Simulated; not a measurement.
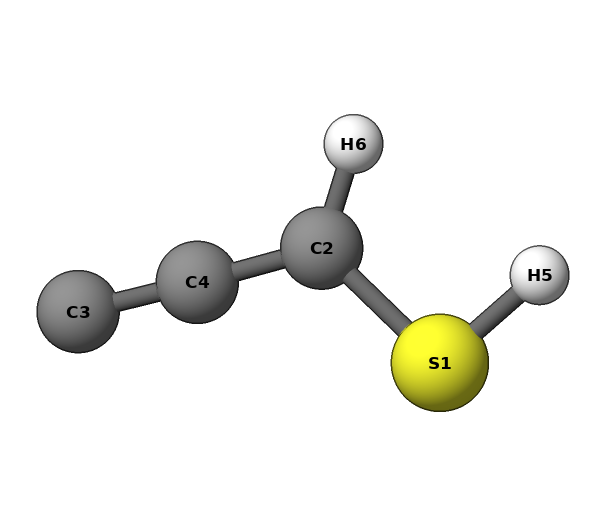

The questions are on Mulliken charges. Computed geometry: PBE0-D4/def2-TZVP optimisation. No frequency run is at hand to confirm it as a minimum. Method: RKS PBE0-D4/def2-TZVP.

List the Mulliken charges.

| atom | value (e) |
| --- | --- |
| S1 | 0.03 |
| C2 | −0.11 |
| C3 | −0.28 |
| C4 | 0.02 |
| H5 | 0.17 |
| H6 | 0.18 |

Mulliken values depend strongly on the basis set and can even reverse the polarity of a bond.

Run time: the PBE0-D4/def2-TZVP run behind this (6 atoms in its input) took 14 s on 2 threads of Arm Neoverse V1. The host was shared, so the time is rough. The program was a development build.
